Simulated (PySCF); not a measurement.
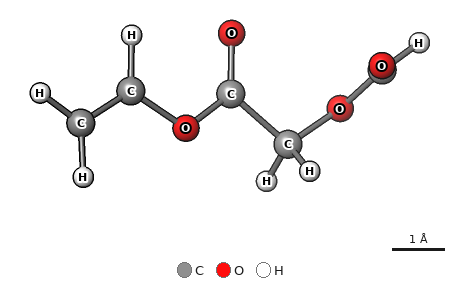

C₅H₆O₄, before the relaxation. The picture is a ball-and-stick view, seen at a tilt.

The start comes from GFN2-xTB. Its atoms were then displaced at random by about 0.01 Å.

All numbers below come from PySCF, PBE0-D3(BJ)/def2-SVP geometry optimisation, gas phase.

```xyz
15

C     3.3513   -0.0853    0.0935
C     2.1019    0.1471    0.5317
O     0.9944   -0.3830   -0.1325
C    -0.1710   -0.1506    0.3750
O    -0.4503    0.4553    1.3647
C    -1.2592   -0.8051   -0.5171
O    -2.5492   -0.5084   -0.0506
C    -2.9452    0.7503   -0.2495
O    -2.3674    1.5971   -0.8186
H     3.5111   -0.6538   -0.7801
H     4.1683    0.3552    0.6090
H     1.8695    0.7387    1.4168
H    -1.1777   -1.8853   -0.4894
H    -1.1315   -0.4473   -1.5336
H    -3.9606    0.8576    0.2095
```

Predict the outcome.

Over 10 geometry steps the energy falls by 4.86 kcal/mol. O9 moves most after the best rigid fit: 0.071 Å. Largest moves by element: O 0.071 Å, H 0.069 Å, C 0.055 Å. Near-neighbour distances that change, for instance: O3–C4 1.292 → 1.347 Å, C4–C6 1.552 → 1.513 Å, C1–H10 1.054 → 1.092 Å, C1–H11 1.062 → 1.090 Å. Among the angles between lasting bonds that change: O5–C4–C6 121.8° → 125.6°, O3–C4–O5 128.9° → 125.2°, O7–C8–O9 127.4° → 125.1°. The run took 110 s on 1 thread of Arm Neoverse V1 (shared host).

The structure at the end:

```xyz
15

C     3.3367   -0.0848    0.0769
C     2.1113    0.1281    0.5421
O     1.0176   -0.3715   -0.1204
C    -0.2053   -0.1287    0.3898
O    -0.4251    0.4863    1.3901
C    -1.2490   -0.7724   -0.4962
O    -2.5463   -0.5045   -0.0285
C    -2.9965    0.7349   -0.2620
O    -2.4075    1.5754   -0.8731
H     3.5073   -0.6566   -0.8375
H     4.1934    0.3195    0.6163
H     1.8683    0.6911    1.4461
H    -1.1146   -1.8629   -0.4748
H    -1.1024   -0.4166   -1.5278
H    -4.0034    0.8455    0.1876
```

The end point in the same view:

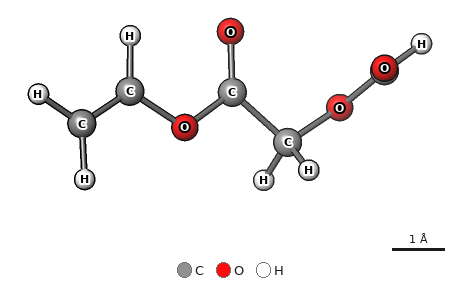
